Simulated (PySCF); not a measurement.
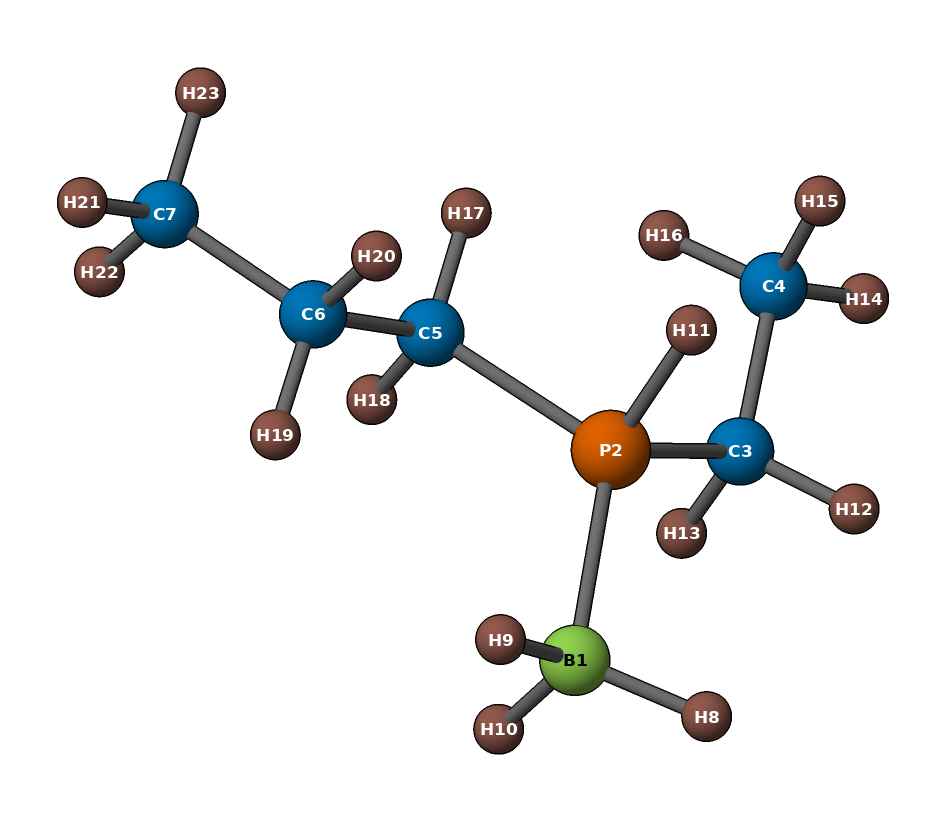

The questions are on Hirshfeld charges. The geometry was computed by an optimisation with GFN2-xTB. No frequency run is at hand to confirm it as a minimum. Level of theory: PBE0/pcSseg-1, gas phase (PySCF 2.14.0).

**Which atom carries the highest charge (most positive or least negative)?**

P2 (0.36 e).

**And the lowest?**

B1 (−0.17 e).

List the Hirshfeld charges.

```csv
atom,value (e)
B1,−0.17
P2,0.36
C3,−0.09
C4,−0.11
C5,−0.10
C6,−0.06
C7,−0.11
H8,−0.08
H9,−0.08
H10,−0.09
H11,0.00
H12,0.05
H13,0.05
H14,0.05
H15,0.04
H16,0.04
H17,0.04
H18,0.05
H19,0.05
H20,0.04
H21,0.05
H22,0.04
H23,0.04
```

The geometry is semi-empirical. Around B, P such bond lengths and angles can be off by a tenth of an ångström or more and by several degrees, and values that hang on the shape move with them.

The PBE0/pcSseg-1 NMR shielding run behind this (23 atoms in its input) took 87 s of wall time on one thread (processor not recorded).
